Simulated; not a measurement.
# Complex band structure of Zn₂CdS₃

Zn₂CdS₃ (space group R3m, No. 160), with a = 3.907 Å and c = 29.129 Å. The states were computed for this cell by r²SCAN. Shown are waves along the normal of the (001) plane, without any component across it: on the right those that travel, on the left how fast the others decay. Energies count from the highest filled level.

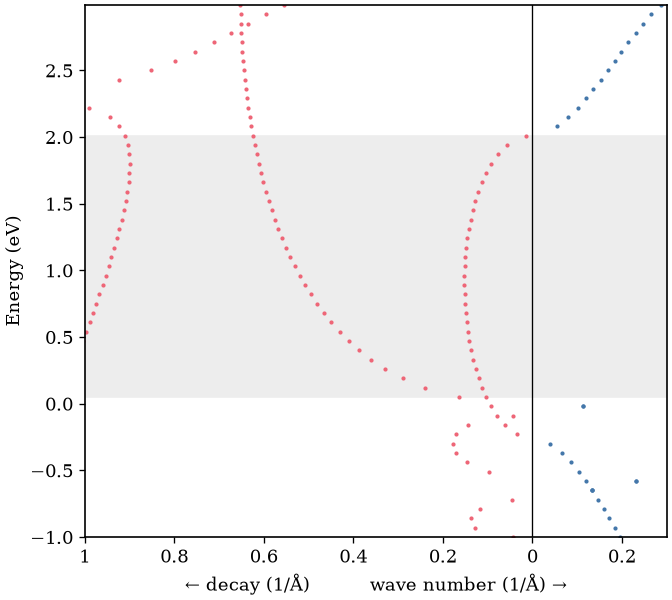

In the shaded range no wave travels along this direction; there every state dies off. The slowest one falls off by a factor e over 6.6 Å where it decays the fastest, 0.8 eV above the lower edge of that range. The chance to tunnel goes with the square of the amplitude: a layer 1.5 nm thick passes of the order of exp(−2 × 0.15 × 15) = 0.01 of the waves at that energy. The run says nothing on whether this crystal structure is the stable one.

The run (SCF and transmission, r2SCAN, Zn2CdS3, 6 atoms, k-mesh 8×8×8, cutoff 500 eV) took 39 s on 2 threads of Intel Xeon Platinum 8259CL at 2.50GHz (Skylake/Cascade Lake), shared host.
